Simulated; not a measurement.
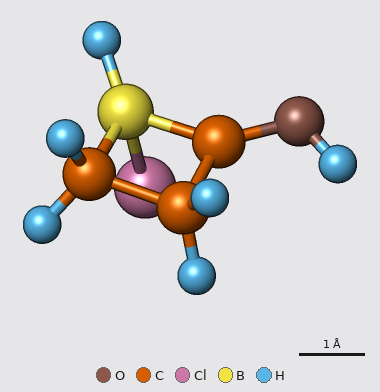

C3H6BClO, before the relaxation. A ball-and-stick model, seen from a free direction.

The start comes from PBE-D4/def2-SVP.

Theory: RKS PBE0-D4/def2-TZVP.

The input:
```yaml
crystal:
  periodic: [false, false, false]
  atoms:
    - {symbol: O, position_ang: [0.571260, -1.844453, -1.057208]}
    - {symbol: C, position_ang: [0.165945, -0.821035, -0.360281]}
    - {symbol: Cl, position_ang: [0.888207, -0.907983, 1.962427]}
    - {symbol: B, position_ang: [-0.729906, -0.531763, 0.931234]}
    - {symbol: C, position_ang: [-0.618805, 1.046673, 0.475349]}
    - {symbol: C, position_ang: [0.418125, 0.637787, -0.627809]}
    - {symbol: H, position_ang: [1.252887, -1.572709, -1.714112]}
    - {symbol: H, position_ang: [-1.698381, -1.146542, 1.335968]}
    - {symbol: H, position_ang: [-1.545341, 1.451305, 0.020985]}
    - {symbol: H, position_ang: [-0.238017, 1.771445, 1.218931]}
    - {symbol: H, position_ang: [0.141530, 0.897323, -1.676977]}
    - {symbol: H, position_ang: [1.469493, 0.964552, -0.474608]}
basis:
  gaussian: {orbitals: def2-TZVP}
hamiltonian: {xc: pbe0, dispersion: d4}
relax: {f_tol: 0.005, max_steps: 150}
```

Command:
```bash
dft run in.yaml --threads 4 --pin off --events-out ev --progress --plain --max-ram 10444MiB
```

**What does the optimiser find from here?**

Over 10 geometry steps the energy falls by 0.049 eV. Largest force component: 0.9 eV/Å at the start, 0.0028 eV/Å at the end. The largest moves after the best rigid fit, 0.040 Å, are those of H7, H8 and H12. Largest moves by element: H 0.040 Å, Cl 0.034 Å, O 0.026 Å, B 0.023 Å, C 0.013 Å. Near-neighbour distances that change, for instance: Cl3–B4 1.955 → 1.925 Å, B4–H8 1.216 → 1.196 Å, C6–H11 1.116 → 1.098 Å, O1–C2 1.303 → 1.285 Å. The run took 58 s on 4 threads of Arm Neoverse V1, on a shared host.

The structure at the end:

```xyz
12

O     0.5603   -1.8205   -1.0569
C     0.1614   -0.8128   -0.3657
Cl    0.8710   -0.8835    1.9777
B    -0.7078   -0.5292    0.9349
C    -0.6143    1.0368    0.4681
C     0.4185    0.6331   -0.6246
H     1.2160   -1.5630   -1.7249
H    -1.6620   -1.1374    1.3218
H    -1.5316    1.4184    0.0155
H    -0.2464    1.7607    1.1933
H     0.1591    0.9020   -1.6570
H     1.4529    0.9399   -0.4484
```
